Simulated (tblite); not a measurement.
# Frequency calculation of C$_{4}$H$_{7}$Ga

- system: C$_{4}$H$_{7}$Ga
- method: GFN2-xTB harmonic vibrations, gas phase (tblite 0.8.0)

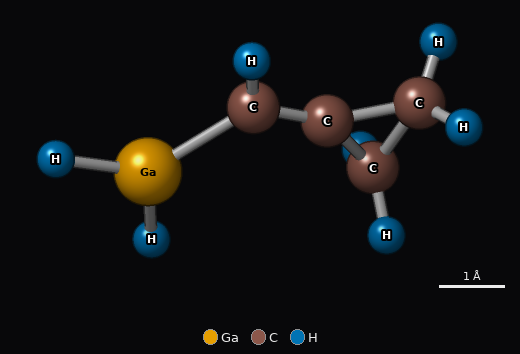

Figure 1. The input geometry (ball-and-stick view, seen at an oblique angle). Sticks mark near contacts. Bond lengths as drawn: C–C 1.32 to 1.52 Å, C–Ga 2.00 Å, C–H 1.08 to 1.09 Å and Ga–H 1.58 Å.

Input file
```
{"job": {"kind": "ir", "xc": "GFN2-xTB", "basis": "xTB"}, "charge": 0, "multiplicity": 1}
Ga     2.429071     0.275596    -0.239640
C      0.668557     0.964340     0.413565
C     -0.422566     0.254383     0.200916
C     -1.007605    -0.964953    -0.369090
C     -1.870568     0.067984     0.334871
H      2.536271    -1.089426    -1.027152
H      3.803443     1.028763    -0.015287
H      0.581226     1.913882     0.947008
H     -0.828565    -1.908623     0.128286
H     -1.086446    -1.050052    -1.444393
H     -2.272597    -0.174420     1.308745
H     -2.529024     0.681841    -0.263858
```

The first line tells a small driver script what to run in tblite; the rest is the geometry in Å.

Launch command:
```bash
OMP_NUM_THREADS=1 python <driver script> task.json out
```

What the program printed
```
mode    cm-1     km/mol
  1      65.4      0.73
  2     126.0      0.00
  3     142.8      0.29
  4     298.3     16.11
  5     304.3      0.78
  6     360.1     84.32
  7     431.4    208.12
  8     580.6     65.26
  9     696.4    489.67
 10     705.3     26.78
 11     769.9      2.59
 12     827.1      9.52
 13     909.4      2.68
 14     983.8     45.53
 15    1023.4      0.00
 16    1041.6      1.42
 17    1055.5      1.32
 18    1125.8      0.00
 19    1134.2      1.15
 20    1188.4      7.52
 21    1413.7      1.08
 22    1435.5      1.04
 23    1545.7    312.25
 24    1600.6    755.78
 25    1809.9    108.93
 26    2900.8     43.63
 27    3060.1     12.07
 28    3062.0      2.01
 29    3068.3     27.40
 30    3079.4     35.31
```

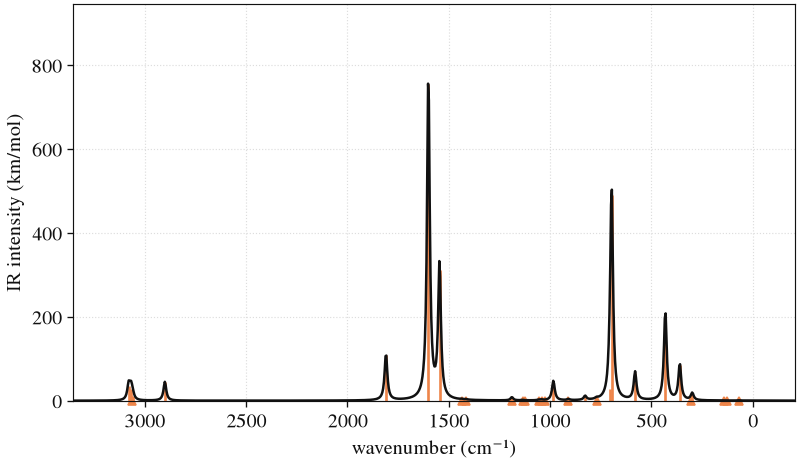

Figure 2. Harmonic infrared spectrum, unscaled: sticks (degenerate modes added up, dark ones marked on the axis) with a Lorentzian envelope of 16 cm⁻¹ full width, scaled to the tallest stick. 30 modes from 65 to 3079 cm⁻¹, none imaginary. The strongest line is at 1601 cm⁻¹ (756 km/mol).

Results in brief

- outcome: converged
- total energy: −359.7704 eV
- zero-point energy: 52.5300 kcal/mol
- hardware: 1 CPU thread, shared host
- peak memory: 0.18 GiB

Time and hardware: the GFN2-xTB harmonic vibrations run behind this (12 atoms in its input) took 0.39 s on one thread of Arm Neoverse N1. The machine was shared with other jobs.
